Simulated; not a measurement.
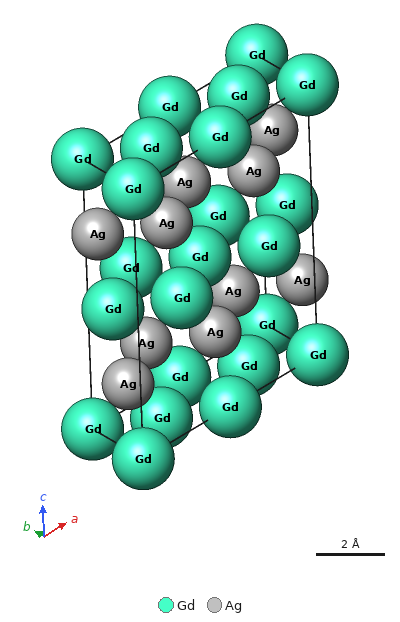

**Figure 1.** The structure (spheres-only view of the cell of the calculation, seen slightly off an axis). An atom can appear more than once, as a periodic image.

# GdAg: single-point calculation (part 1 of 2)

GdAg (Pm-3m, 16 atoms in the cell), computed with DFT, PBEsol, plane waves, PAW, spin-polarised.

The structure was built on a prototype by a generator; it need not be a known phase.

Input:
```yaml
crystal:
  lattice:
    - [0.0, 0.0, 7.2171728226]
    - [0.0, -7.2171728226, 3.6085864113]
    - [7.2171728226, 0.0, 3.6085864113]
  atoms:
    - { symbol: Gd, position: [0.5, 0.5, 0.5], spin: 7.71 }
    - { symbol: Gd, position: [0.0, 0.5, 0.5], spin: 7.71 }
    - { symbol: Gd, position: [0.25, 1.0, 0.5], spin: 7.71 }
    - { symbol: Gd, position: [0.75, 1.0, 0.5], spin: 7.71 }
    - { symbol: Gd, position: [0.25, 0.5, 0.0], spin: 7.71 }
    - { symbol: Gd, position: [0.75, 0.5, 0.0], spin: 7.71 }
    - { symbol: Gd, position: [0.5, 1.0, 0.0], spin: 7.71 }
    - { symbol: Gd, position: [0.0, 1.0, 0.0], spin: 7.71 }
    - { symbol: Ag, position: [0.5, 0.25, 0.25] }
    - { symbol: Ag, position: [0.0, 0.25, 0.25] }
    - { symbol: Ag, position: [0.25, 0.75, 0.25] }
    - { symbol: Ag, position: [0.75, 0.75, 0.25] }
    - { symbol: Ag, position: [0.25, 0.25, 0.75] }
    - { symbol: Ag, position: [0.75, 0.25, 0.75] }
    - { symbol: Ag, position: [0.5, 0.75, 0.75] }
    - { symbol: Ag, position: [0.0, 0.75, 0.75] }
basis:
  ecutwfc: 420
  xc_grid: 2
kpoints:
  mp_grid: { grid: [4, 4, 4], shift: [0.0, 0.0, 0.0] }
hamiltonian:
  xc: pbesol
scf:
  occupations: { method: gaussian, width: 0.3 }
  lower_state_search: "off"
output:
  forces: true
  eigenvalues: true
  stress: true
magnetization:
  spin_polarized: true
```

Run on 8 threads of Arm Neoverse V1, 24 GiB of memory available, shared host.

Launch command:
```bash
dft run input.yaml --threads 8 --pin off --max-ram 14336MiB --backend cpu --events-out ev --progress --plain --runs-dir out
```

What the program printed:
```
Engine: dft, aarch64-unknown-linux-gnu
Pseudopotentials: kind: paw
Pseudopotential: Gd, paw, valence charge 18, recommended cutoff 420 eV (normal), Gd.paw
Pseudopotential: Ag, paw, valence charge 19, recommended cutoff 420 eV (normal), Ag.paw
Functional definition: PBEsol
  exchange = pbesol_x
  correlation = pbesol_c
Crystal: 16 atoms, lattice volume = 375.925 Å³
Basis set: ecut = 420 eV, 7325 PW (Γ), exchange–correlation on 100×108×108 points (8 copies of the dense FFT grid, shifted against one another)
Bands: 215, of which v1, the nominal top of the filled ones, is band 148 counted from 1 (147 counted from 0)
Symmetry: 128 space group operations
Space group: Pm-3m (ITA 221), of the structure as read, at distance tolerance 7.2e-5 Å
Magnetic group: BNS 221.92 (UNI 1594), of the structure as read, at distance tolerance 7.2e-5 Å
k-points: 13 of 64
Non-local potential: Gd, projectors of the file, l = 0: 3, l = 1: 2, l = 2: 2, l = 3: 3
Non-local potential: Ag, projectors of the file, l = 0: 3, l = 1: 2, l = 2: 2, l = 3: 1
PAW form: soft (Blöchl's): semilocal exchange-correlation on the pseudo side does not see the compensation charge
PAW frozen core: Gd, regenerated for the run's functional, and the local potential with it (the file was generated under x = pbe(κ = 0.804, μ = 0.2195149727645171), c = pbe(β = 0.06672455060314922))
PAW frozen core: Ag, regenerated for the run's functional, and the local potential with it (the file was generated under x = pbe(κ = 0.804, μ = 0.2195149727645171), c = pbe(β = 0.06672455060314922))
PAW one-centre angular grid: Gd, 590 points (default); XC on 64 Gauss nodes
PAW one-centre angular grid: Ag, 590 points (default); XC on 64 Gauss nodes
Initial density: superposition of atomic densities (chi_scale 0.1, normalization cell)
Starting moments: Σ|m| = 61.68 μB on 8 of 16 sites
Initial wavefunctions: pseudopotential atomic-orbital guess
Functional: x = pbesol(κ = 0.804, μ = 0.12345679012345678), c = pbesol(β = 0.046)
SCF iter   1: F=—  HF=-133993.788164 eV  |F-HF|=—  |Δ(HF+E_count)|=         —  Δρ=2.27e-1 (↑1.84e-1 ↓2.27e-1)  dr2=3.68e1  dr2_m=1.39e2  M=63.569 μB ∫|m|=63.949 μB  β_m=1.00  ethr=3.10e-3  ⟨swp⟩=4.4  Hψ=16844  notcnv=0
preconditioner: auto → Kerker (q_TF=auto, 2.622 Å⁻¹)  [metal: Δε(μ)=0.002 eV  Ē_g=9.339 eV  σ=0.300 eV  W_gap=0.00  n_scr=118 (ndim 8)  ℏωp=28.1 eV  f_vac=0.000  D(μ)=17.92/eV (n_scr^D=150)]
spin=Collinear: Kerker preconditioning applied to the charge; magnetization (m = ρ↑ − ρ↓) channel mixes plain (no charge-response kernel on spin).
SCF iter   2: F=—  HF=-133965.837111 eV  |F-HF|=—  |Δ(HF+E_count)|=    2.80e1  Δρ=3.83e-2 (↑2.38e-2 ↓3.83e-2)  dr2=1.23e1  dr2_m=1.27e0  M=55.845 μB ∫|m|=56.133 μB  β_m=0.30  ethr=3.10e-3  ⟨swp⟩=2.0  Hψ=10591  notcnv=0  defer=619
SCF iter   3: F=—  HF=-133989.213837 eV  |F-HF|=—  |Δ(HF+E_count)|=    2.34e1  Δρ=4.23e-2 (↑1.10e-2 ↓4.23e-2)  dr2=8.64e0  dr2_m=1.15e0  M=59.984 μB ∫|m|=60.131 μB  β_m=1.00  ethr=3.10e-3  ⟨swp⟩=2.4  Hψ=10041  notcnv=0  defer=664
SCF iter   4: F=—  HF=-133995.899721 eV  |F-HF|=—  |Δ(HF+E_count)|=    6.69e0  Δρ=1.95e-2 (↑1.75e-2 ↓1.95e-2)  dr2=5.01e0  dr2_m=1.15e-2  M=58.987 μB ∫|m|=59.070 μB  β_m=0.30  ethr=2.92e-3  ⟨swp⟩=2.1  Hψ=7566  notcnv=0  defer=647
SCF iter   5: F=—  HF=-134001.972313 eV  |F-HF|=—  |Δ(HF+E_count)|=    6.07e0  Δρ=4.19e-2 (↑8.28e-3 ↓4.19e-2)  dr2=5.91e0  dr2_m=1.45e0  M=55.254 μB ∫|m|=55.330 μB  β_m=0.30  ethr=1.69e-3  ⟨swp⟩=2.6  Hψ=9889  notcnv=0  defer=625
SCF iter   6: F=—  HF=-134004.476055 eV  |F-HF|=—  |Δ(HF+E_count)|=    2.50e0  Δρ=1.52e-2 (↑7.26e-3 ↓1.52e-2)  dr2=4.91e-1  dr2_m=4.09e-1  M=58.118 μB ∫|m|=58.176 μB  β_m=1.00  ethr=1.69e-3  ⟨swp⟩=2.1  Hψ=6938  notcnv=3  defer=600
SCF iter   7: F=—  HF=-134005.303842 eV  |F-HF|=—  |Δ(HF+E_count)|=   8.28e-1  Δρ=4.45e-3 (↑3.91e-3 ↓4.45e-3)  dr2=3.39e-1  dr2_m=5.56e-4  M=57.947 μB ∫|m|=57.993 μB  β_m=0.30  ethr=1.66e-4  ⟨swp⟩=1.5  Hψ=5573  notcnv=0  defer=587
SCF iter   8: F=—  HF=-134006.133811 eV  |F-HF|=—  |Δ(HF+E_count)|=   8.30e-1  Δρ=6.42e-3 (↑2.26e-3 ↓6.42e-3)  dr2=8.82e-2  dr2_m=6.17e-2  M=57.325 μB ∫|m|=57.365 μB  β_m=0.30  ethr=1.14e-4  ⟨swp⟩=2.0  Hψ=8375  notcnv=0  defer=584
SCF iter   9: F=—  HF=-134006.553120 eV  |F-HF|=—  |Δ(HF+E_count)|=   4.19e-1  Δρ=1.68e-3 (↑1.68e-3 ↓1.68e-3)  dr2=4.36e-4  dr2_m=9.58e-3  M=57.518 μB ∫|m|=57.557 μB  β_m=1.00  ethr=2.98e-5  ⟨swp⟩=2.1  Hψ=8767  notcnv=0  defer=580
SCF iter  10: F=—  HF=-134006.772419 eV  |F-HF|=—  |Δ(HF+E_count)|=   2.19e-1  Δρ=1.01e-3 (↑4.61e-4 ↓1.01e-3)  dr2=6.54e-3  dr2_m=5.29e-4  M=57.395 μB ∫|m|=57.431 μB  β_m=0.30  ethr=1.47e-7  ⟨swp⟩=3.0  Hψ=10997  notcnv=0  defer=576
SCF iter  11: F=—  HF=-134006.867242 eV  |F-HF|=—  |Δ(HF+E_count)|=   9.48e-2  Δρ=8.42e-4 (↑3.76e-4 ↓8.42e-4)  dr2=7.98e-4  dr2_m=1.15e-3  M=57.497 μB ∫|m|=57.532 μB  β_m=1.00  ethr=1.47e-7  ⟨swp⟩=2.0  Hψ=8799  notcnv=0  defer=576
SCF iter  12: F=—  HF=-134006.912400 eV  |F-HF|=—  |Δ(HF+E_count)|=   4.52e-2  Δρ=1.79e-3 (↑4.34e-4 ↓1.79e-3)  dr2=1.68e-2  dr2_m=1.74e-3  M=57.594 μB ∫|m|=57.628 μB  β_m=1.00  ethr=1.47e-7  ⟨swp⟩=2.0  Hψ=8809  notcnv=0  defer=576
SCF iter  13: F=—  HF=-134006.933525 eV  |F-HF|=—  |Δ(HF+E_count)|=   2.11e-2  Δρ=9.05e-4 (↑9.05e-4 ↓8.84e-4)  dr2=1.13e-2  dr2_m=3.23e-6  M=57.597 μB ∫|m|=57.631 μB  β_m=1.00  ethr=1.47e-7  ⟨swp⟩=2.0  Hψ=8173  notcnv=0  defer=576
SCF iter  14: F=—  HF=-134006.950044 eV  |F-HF|=—  |Δ(HF+E_count)|=   1.65e-2  Δρ=1.31e-3 (↑1.01e-3 ↓1.31e-3)  dr2=1.89e-2  dr2_m=8.84e-5  M=57.622 μB ∫|m|=57.656 μB  β_m=0.30  ethr=1.47e-7  ⟨swp⟩=2.0  Hψ=8418  notcnv=0  defer=576
Mixer restart at iter 14: flushing history
spin-set hold released at iteration 14 (site moments contracting): the magnetisation degrees of freedom join the quasi-Newton model from the next iteration; the mixer history was flushed
SCF iter  15: F=—  HF=-134006.957482 eV  |F-HF|=—  |Δ(HF+E_count)|=   7.44e-3  Δρ=5.72e-4 (↑5.72e-4 ↓5.03e-4)  dr2=1.42e-4  dr2_m=9.59e-4  M=57.515 μB ∫|m|=57.548 μB  β_m=0.43  ethr=1.47e-7  ⟨swp⟩=2.5  Hψ=9469  notcnv=0  defer=576
SCF iter  16: F=—  HF=-134006.966304 eV  |F-HF|=—  |Δ(HF+E_count)|=   8.82e-3  Δρ=2.13e-3 (↑6.92e-4 ↓2.13e-3)  dr2=2.70e-2  dr2_m=2.01e-3  M=57.678 μB ∫|m|=57.711 μB  β_m=0.40  ethr=4.81e-8  ⟨swp⟩=3.0  Hψ=10386  notcnv=0  defer=576
SCF iter  17: F=—  HF=-134006.964384 eV  |F-HF|=—  |Δ(HF+E_count)|=   1.92e-3  Δρ=2.05e-4 (↑9.80e-5 ↓2.05e-4)  dr2=4.28e-4  dr2_m=1.25e-5  M=57.568 μB ∫|m|=57.601 μB  β_m=0.59  ethr=4.81e-8  ⟨swp⟩=3.2  Hψ=10544  notcnv=0  defer=576
SCF iter  18: F=—  HF=-134006.964363 eV  |F-HF|=—  |Δ(HF+E_count)|=   2.15e-5  Δρ=1.38e-4 (↑5.31e-5 ↓1.38e-4)  dr2=2.23e-5  dr2_m=2.79e-5  M=57.550 μB ∫|m|=57.583 μB  β_m=0.80  ethr=4.81e-8  ⟨swp⟩=2.0  Hψ=8523  notcnv=0  defer=576
SCF iter  19: F=—  HF=-134006.963571 eV  |F-HF|=—  |Δ(HF+E_count)|=   7.92e-4  Δρ=1.67e-4 (↑2.51e-5 ↓1.67e-4)  dr2=8.10e-5  dr2_m=2.43e-5  M=57.543 μB ∫|m|=57.575 μB  β_m=0.90  ethr=7.54e-9  ⟨swp⟩=2.0  Hψ=8224  notcnv=0  defer=576
SCF iter  20: F=—  HF=-134006.963560 eV  |F-HF|=—  |Δ(HF+E_count)|=   1.10e-5  Δρ=8.19e-6 (↑3.28e-6 ↓8.19e-6)  dr2=2.70e-7  dr2_m=3.48e-8  M=57.548 μB ∫|m|=57.581 μB  β_m=0.93  ethr=7.54e-9  ⟨swp⟩=2.0  Hψ=8393  notcnv=0  defer=576
SCF iter  21: F=—  HF=-134006.963560 eV  |F-HF|=—  |Δ(HF+E_count)|=   8.18e-8  Δρ=5.73e-6 (↑1.74e-6 ↓5.73e-6)  dr2=1.53e-7  dr2_m=2.39e-8  M=57.549 μB ∫|m|=57.582 μB  β_m=0.82  ethr=9.12e-11  ⟨swp⟩=2.0  Hψ=9005  notcnv=0  defer=576
SCF iter  22: F=-134006.963560 eV  HF=-134006.963560 eV  |F-HF|=5.68e-8  |Δ(HF+E_count)|=   1.46e-8  Δρ=3.53e-6 (↑6.71e-7 ↓3.53e-6)  dr2=5.72e-8  dr2_m=9.22e-9  M=57.549 μB ∫|m|=57.582 μB  ethr=3.38e-11  ⟨swp⟩=10.3  Hψ=19792  notcnv=0
SCF 1 converged in 22 iterations: F = -134006.963560 eV  dr2 = 5.72e-8
  greatest PAW one-centre occupation: 1.001 electrons in one spin orbital (limit 2), on the Ag atom at site 15 (counted from 0), in its partial waves of l = 0
```

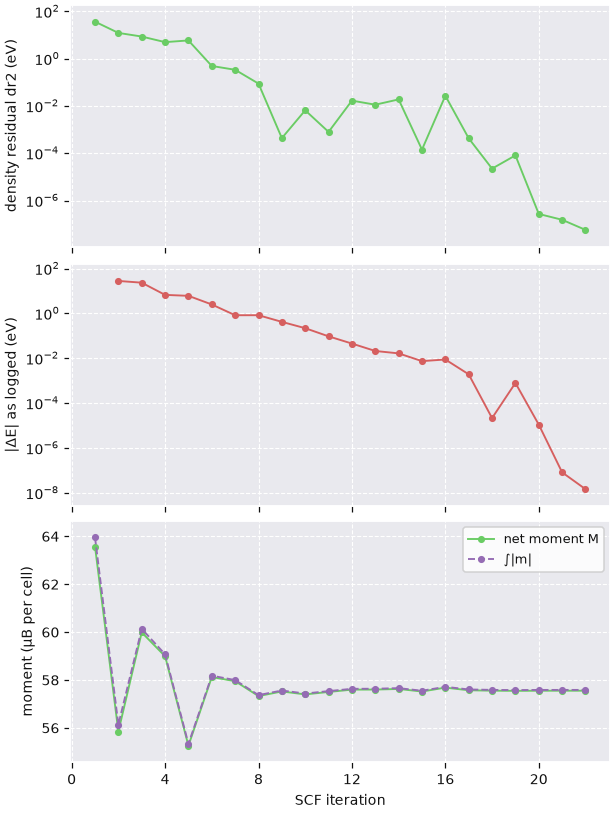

**Figure 2.** Convergence of the self-consistent field: density residual dr2, size of the energy change and magnetic moment against the SCF iteration. The residual falls unevenly and jumps up by a factor of two or more 4 times on the way down. The net moment goes from 63.6 to 57.5 μB per cell.

```
SCF converged after 22 iterations
Magnetization: 57.5491 μB (176.7745 up, 119.2255 down)
Absolute magnetization: 57.5953 μB (∫|ρ↑−ρ↓|, with the PAW one-centre terms)
Spin contamination: 0.2138 ħ² per cell (⟨S²⟩ above its minimum at these occupations)
Per-site moments (μB) at R_I (Å): [(6.996706940073869, 1.2891150953740624), (6.996706940073869, 1.2891150953740622), (6.996706940073871, 1.2891150953740624), (6.996706940073874, 1.289115095374062), (6.996706940073871, 1.2891150953740622), (6.996706940073871, 1.2891150953740624), (6.996706940073871, 1.2891150953740622), (6.996706940073877, 1.289115095374062), (0.020066759071793405, 1.2891150953740624), (0.020066759071793477, 1.2891150953740624), (0.020066759071792138, 1.2891150953740622), (0.020066759071793262, 1.289115095374062), (0.020066759071792346, 1.2891150953740622), (0.020066759071792152, 1.2891150953740622), (0.020066759071793623, 1.289115095374062), (0.020066759071793477, 1.289115095374062)]
Free energy (F): -134006.963560 eV
Harris-Foulkes:  -134006.963560 eV  (|F-HF|=5.68e-8)
Internal energy: -134006.180827 eV  (E = F + TS)
E sigma→0 (E₀):  -134006.572193 eV
Entropy (-TS):   -0.782732 eV (-48.921 meV/atom)
Fermi energy:    15.114195 eV
--- Per-component energies (eV) ---
  E_band       = -2130.743450
  E_kinetic    = 7434.662181
  E_local      = -35266.887518  (includes V_loc(G=0)·N_el)
  E_nonlocal   = 3008.966727
  E_hartree    = 15363.832201
  E_xc         = -3321.627496
  E_vxc        = -3893.211429  (∫ρ·V_xc dr)
  E_paw        = -81455.687958  (= ΣΔE_a)
  E_vpaw       = -4141.971944  (= ΣTr[D̂ρ^β])
  E_aug_tail   = 0.002293  (compensation charges beyond the density's cutoff)
  E_ewald      = -39777.312537
  E_core_change = 7.871279  (= ΣΔE_core)
  E_smearing   = -0.782732  (= −TS)
  E_closure    = 0.000000  (closes the sum)
  Σ components = -134006.963560   (vs F -134006.963560, Δ=0.00e0)
--- Forces (eV/Å), atoms counted from 1 ---
  atom   1  Gd     0.00000000     0.00000000    -0.00000000
  atom   2  Gd    -0.00000000     0.00000000     0.00000000
  atom   3  Gd    -0.00000000     0.00000000     0.00000000
  atom   4  Gd     0.00000000     0.00000000    -0.00000000
  atom   5  Gd    -0.00000000     0.00000000     0.00000000
  atom   6  Gd    -0.00000000     0.00000000    -0.00000000
  atom   7  Gd     0.00000000     0.00000000    -0.00000000
  atom   8  Gd     0.00000000     0.00000000     0.00000000
  atom   9  Ag    -0.00000000    -0.00000000     0.00000000
  atom  10  Ag     0.00000000     0.00000000    -0.00000000
  atom  11  Ag    -0.00000000     0.00000000     0.00000000
  atom  12  Ag    -0.00000000     0.00000000    -0.00000000
  atom  13  Ag    -0.00000000    -0.00000000     0.00000000
  atom  14  Ag    -0.00000000     0.00000000     0.00000000
  atom  15  Ag     0.00000000    -0.00000000     0.00000000
  atom  16  Ag    -0.00000000    -0.00000000    -0.00000000
  max |Σ_I F_I| component: 1.35e-25 eV/Å
--- Stress (GPa, compression-positive) ---
        0.376101      -0.000000      -0.000000
        0.000000       0.376101      -0.000000
       -0.000000      -0.000000       0.241242
  P = ⅓ Tr σ = 0.3311 GPa (3.311 kbar)
--- Band table (eV; the first three rows and the last of 26) ---
```

Cost: the run behind this (16 atoms in its input) took 42 s of wall time on 8 threads of Arm Neoverse V1. The machine was shared, and the program was a development build.
